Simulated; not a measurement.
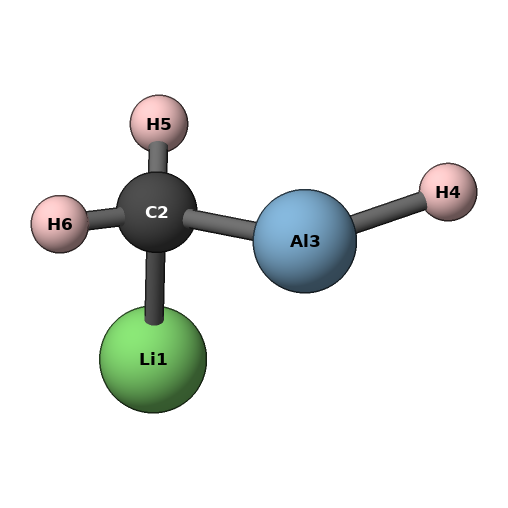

The questions are on Mulliken charges. State: neutral, doublet. The geometry was computed by an optimisation with PBE0-D4/def2-TZVP. No frequency run is at hand to confirm it as a minimum. Properties computed with UKS PBE0-D4/def2-TZVP.

**Which atom carries the highest charge (most positive or least negative)?**

Li1 (0.73 e).

**And the lowest?**

C2 (−1.05 e).

Give the Mulliken charges atom by atom.

```json
{"atom": "Li1", "value (e)": "0.73"}
{"atom": "C2", "value (e)": "−1.05"}
{"atom": "Al3", "value (e)": "0.10"}
{"atom": "H4", "value (e)": "−0.12"}
{"atom": "H5", "value (e)": "0.16"}
{"atom": "H6", "value (e)": "0.17"}
```

Mulliken values depend strongly on the basis set and can even reverse the polarity of a bond.

The PBE0-D4/def2-TZVP run behind this (6 atoms in its input) needed 13 s (wall time) on 2 threads of Arm Neoverse V2. The host was shared, and the program was a development build.
